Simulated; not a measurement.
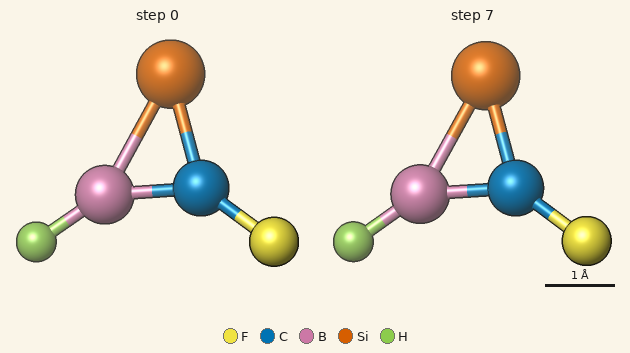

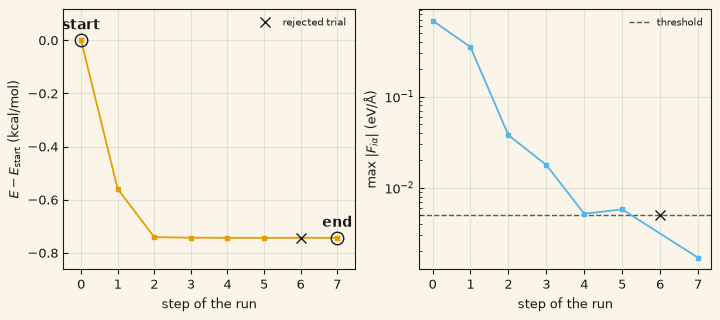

First and last geometry of a relaxation of CHBFSi (charge −1), with the history of the run. A ball-and-stick model, seen at a tilt.



Method: RKS PBE0-D4/def2-TZVPD. (force threshold 0.005 eV/Å; at most 200 steps)

Did the run converge, and what did it change?

It converged. The F atom moves most after the best rigid fit: 0.038 Å. Largest moves by element: F 0.038 Å, H 0.031 Å, Si 0.024 Å, B 0.011 Å, C 0.005 Å. Near-neighbour distances that change, for instance: C–F 1.409 → 1.377 Å, B–Si 2.015 → 1.985 Å, C–Si 1.805 → 1.780 Å, B–H 1.217 → 1.201 Å. Over 6 accepted moves (7 points after the start) the energy falls by 0.74 kcal/mol. Largest force component: 0.68 eV/Å at the start, 0.0017 eV/Å at the end. The line search rejected the trial step at point 6 of the run, counted from 0. The run took 36 s on 2 threads of Intel Xeon Platinum 8259CL @ 2.50GHz, with other jobs on the host.
